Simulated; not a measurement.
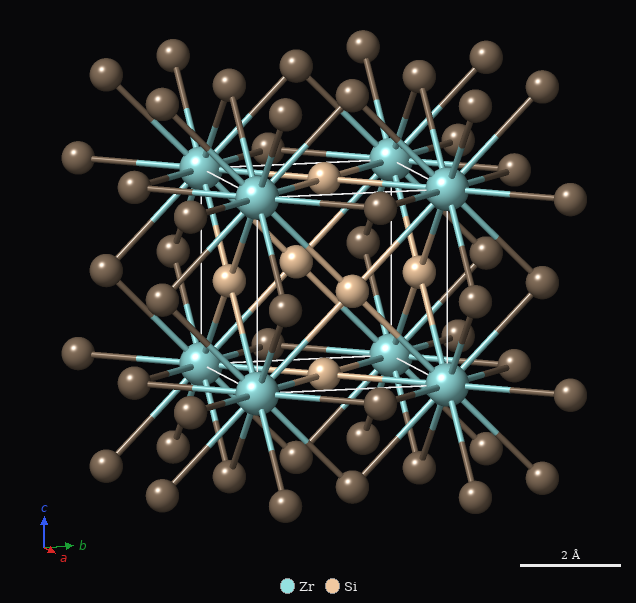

Drawn in the ball-and-stick manner and seen slightly off an axis. One conventional unit cell is framed, with atoms on its boundary repeated. Atoms of adjacent cells appear where they bond to atoms in the box, in fainter colours.

ZrSi3, Cu₃Au (L1₂) type, space group Pm-3m (No. 221), a = 3.990 Å, b = 3.990 Å, c = 3.990 Å, α = 90.00°, β = 90.00°, γ = 90.00°. It goes back to a structure type filled with these elements by a generator (whether the compound takes this form wasn't checked). Earlier steps of the study may have refined or changed the cell and positions. It was the input of a calculation with the program.

This one geometry was computed with an electronic-structure code (DFT, plane waves, PAW) at five levels of theory: PBE with spin-orbit coupling, PBE, PBEsol, r2SCAN and LDA.

### Which level gives the highest pressure at this volume, and what does that say about its equilibrium volume?

Highest: PBE with spin-orbit coupling (0.0 GPa) and PBE (0.0 GPa), which points to the largest equilibrium volume. Lowest, with the smallest volume: LDA (-5.4 GPa). Levels within 0.5 GPa of each other can't be told apart.

### How does the band gap change with the level of theory?

All levels give a metal.

### Collect the results in a table.

| level | cutoff (eV) | k-mesh of the run's cell | gap (eV) | pressure (GPa) |
| --- | --- | --- | --- | --- |
| PBE with spin-orbit coupling | 420 | 8×8×8 | metal | 0.0 |
| PBE | 420 | 8×8×8 | metal | 0.0 |
| PBEsol | 420 | 8×8×8 | metal | -3.5 |
| r2SCAN | 500 | 8×8×8 | metal | -1.6 |
| LDA | 420 | 8×8×8 | metal | -5.4 |

Gaps are taken on the k-mesh, the band path or extra points of each run.

Wall-clock times with 4 atoms in the input: PBE single point, 1.1 s; LDA single point, 1.3 s; PBEsol single point, 1.3 s; r2SCAN single point, 3.6 s; PBE single point with spin-orbit coupling, 9.3 s. They ran on 2 threads of Arm Neoverse V2. Launch command: `dft run input.yaml --threads 2 --pin off --max-ram 2662MiB --backend cpu --events-out ev --progress --plain --runs-dir out`. This isn't a like-for-like benchmark. The hosts were shared with other jobs. The program was a development build.
